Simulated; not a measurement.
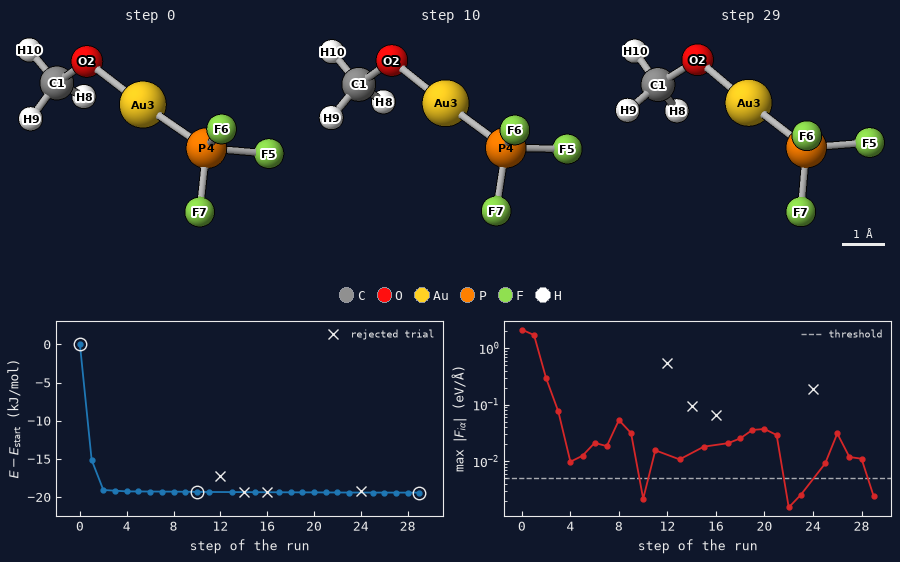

Frames of a relaxation of CH3AuF3OP, marked on the history of the run. A ball-and-stick model, seen from a free direction.

The start comes from GFN2-xTB.

Level of theory: RKS PBE0-D4/def2-TZVP. Settings: force threshold 0.005 eV/Å; at most 150 steps.

### Describe the path.

Over 25 accepted moves (29 points after the start) the energy falls by 19.4 kJ/mol. The largest force component goes from 2.1 to 0.0024 eV/Å. The line search rejected the trial steps at points 12, 14, 16, 24 of the run, counted from 0. The forces were under the threshold at step 10 (counted from 0), but the run went on from there. The largest move after the best rigid fit is that of H8, 0.40 Å. By element the largest moves are H 0.40 Å, F 0.39 Å, O 0.30 Å, Au 0.16 Å, C 0.09 Å, P 0.04 Å. Some distances before and after: Au3–P4 2.213 → 2.151 Å, O2–Au3 1.977 → 1.942 Å, P4–F5 1.579 → 1.546 Å, C1–O2 1.389 → 1.400 Å. Among the angles between lasting bonds that change: F6–P4–F7 95.5° → 99.6°, Au3–P4–F7 120.8° → 116.9°, F5–P4–F6 95.3° → 99.2°. From step 0 to 10: F7 moves most (0.21 Å), energy −19.3 kJ/mol. From step 10 to 29: H atoms move most (0.27 Å), energy −0.10 kJ/mol.

```
step  E − E(0), kJ/mol  largest force component, eV/Å      note
   0              0.00                         2.1270          
   1            -15.13                         1.7077          
   2            -19.06                         0.2932          
   3            -19.16                         0.0765          
   4            -19.25                         0.0098          
   5            -19.26                         0.0126          
   6            -19.27                         0.0212          
   7            -19.28                         0.0186          
   8            -19.28                         0.0538          
   9            -19.30                         0.0316          
  10            -19.31                         0.0022          
  11            -19.33                         0.0157          
  12            -17.23                         0.5504  rejected
  13            -19.34                         0.0108          
  14            -19.32                         0.0942  rejected
  15            -19.36                         0.0182          
  16            -19.35                         0.0653  rejected
  17            -19.37                         0.0210          
  18            -19.37                         0.0254          
  19            -19.38                         0.0359          
  20            -19.38                         0.0373          
  21            -19.39                         0.0292          
  22            -19.40                         0.0015          
  23            -19.40                         0.0026          
  24            -19.20                         0.1920  rejected
  25            -19.41                         0.0092          
  26            -19.41                         0.0311          
  27            -19.41                         0.0120          
  28            -19.41                         0.0111          
  29            -19.41                         0.0024
```

Time and hardware: a run of the PBE0-D4/def2-TZVP relaxation behind this (10 atoms in its input) took 2.5 min (wall time) on 4 threads of Arm Neoverse V2. Launch command: `dft run in.yaml --threads 4 --pin off --events-out ev --progress --plain --max-ram 11315MiB`. The host was shared, so the time is rough. The program was a development build.
